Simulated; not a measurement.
C$_{2}$H$_{6}$O$_{2}$SW (SMILES C[O][W]([CH3])(=[O])=[S])

Input file:

```
crystal:
  periodic: [false, false, false]
  atoms:
    - {symbol: C, position_ang: [-0.787010, -0.943995, 2.028693]}
    - {symbol: C, position_ang: [0.573263, 0.047344, -2.224958]}
    - {symbol: O, position_ang: [-0.189186, -0.462845, 0.860173]}
    - {symbol: O, position_ang: [1.641256, 1.731527, 0.035139]}
    - {symbol: S, position_ang: [-1.394142, 2.284746, -0.626553]}
    - {symbol: W, position_ang: [0.208383, 0.893464, -0.336353]}
    - {symbol: H, position_ang: [-1.807470, -0.542016, 2.135606]}
    - {symbol: H, position_ang: [-0.837843, -2.042336, 1.974605]}
    - {symbol: H, position_ang: [-0.188529, -0.659952, 2.908887]}
    - {symbol: H, position_ang: [0.841686, 0.821472, -2.960327]}
    - {symbol: H, position_ang: [-0.321038, -0.487851, -2.582850]}
    - {symbol: H, position_ang: [1.416026, -0.659744, -2.134977]}
basis:
  gaussian:
    orbitals: def2-SVPD
hamiltonian:
  xc: pbe0
output: {forces: true, orbitals: {seedname: orbitals}}
```

Run with:

```sh
dft run input.yaml --threads 2 --pin off --max-ram 6090MiB --events-out events.jsonl --progress --plain --runs-dir runs
```

Geometry: PBE0-D4/def2-SVP; core potentials replace the inner electrons of W.

All numbers below come from isolated molecule in a Gaussian basis; Kohn-Sham density functional theory, functional PBE0.

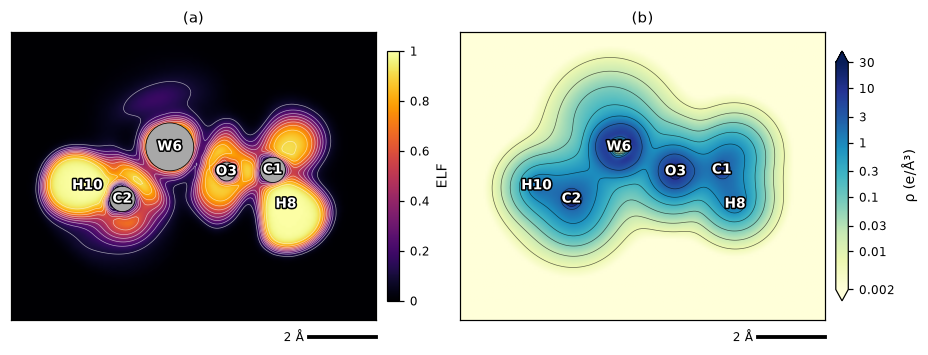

Figure 1. (a) ELF; (b) electron density on the plane of atoms W6, C2 and H10. Grey discs cover the atomic cores in the ELF map.

Q: What do the fields say about this system?

A: Atoms in the plane: C, O, W and H. C–O (1.40 Å): ρ is about 2.1 e/Å³ halfway, with its minimum of 1.7 e/Å³ about 0.5 Å from C; the ELF peaks at about 0.90 between the atoms, as expected for a polar covalent bond. C–W (2.10 Å): ρ at the midpoint is about 0.95 e/Å³; the ELF peaks at about 0.90 in the valence shell of C, 0.7 Å from its nucleus, and is about 0.55 at the midpoint. C–H (1.10 Å): the density is about 2 e/Å³ at the midpoint; the ELF climbs to about 1 towards the hydrogen, as it does in any bond to H (a covalent bond by its length). W–O (1.85 Å): ρ is about 1.1 e/Å³ halfway; the ELF peaks at about 0.80 in the valence shell of O, 0.5 Å from its nucleus, and drops to about 0.25 between the two atoms.

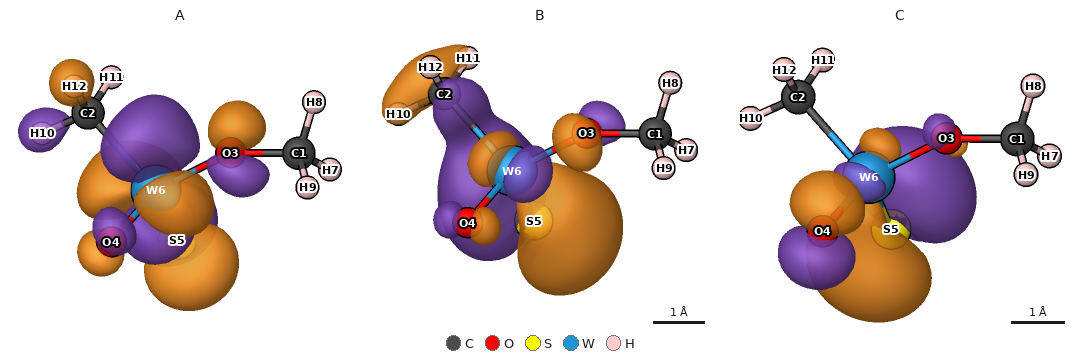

Figure 2. Three frontier orbitals at ±0.1 Å⁻³ᐟ² (orange and purple are the two phases), in no order.

Q: Which picture is the HOMO−1, the HOMO and the LUMO?

A: B is the HOMO−1 (−8.03 eV). It lies mainly on S5 (about 65 %) and W6 (about 20 %). C is the HOMO (−7.46 eV). It lies mainly on S5 (about 70 %), O4 (about 15 %) and W6 (about 10 %); largely a lone pair of S5. A is the LUMO (−2.36 eV). It lies mainly on W6 (about 55 %), S5 (about 20 %) and O3 (about 10 %).

Q: What is the HOMO–LUMO gap?

A: 5.10 eV between the orbital energies.

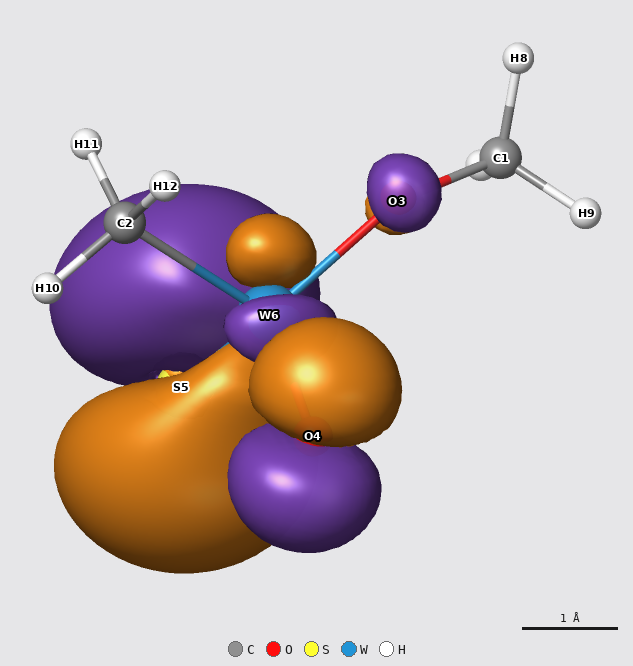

Figure 3. The HOMO at ±0.08 Å⁻³ᐟ² (orange and purple are the two phases), seen at a tilt.

Q: What is the character of this orbital?

A: Its weight (Hirshfeld) is mainly on S5 (about 70 %), O4 (about 15 %) and W6 (about 10 %); largely a lone pair of S5. Its energy is −7.46 eV.

Time and hardware: the run behind this (12 atoms in its input) took 9.6 s of wall time on 2 threads of Arm Neoverse V2. The host was shared, and the program was a development build.
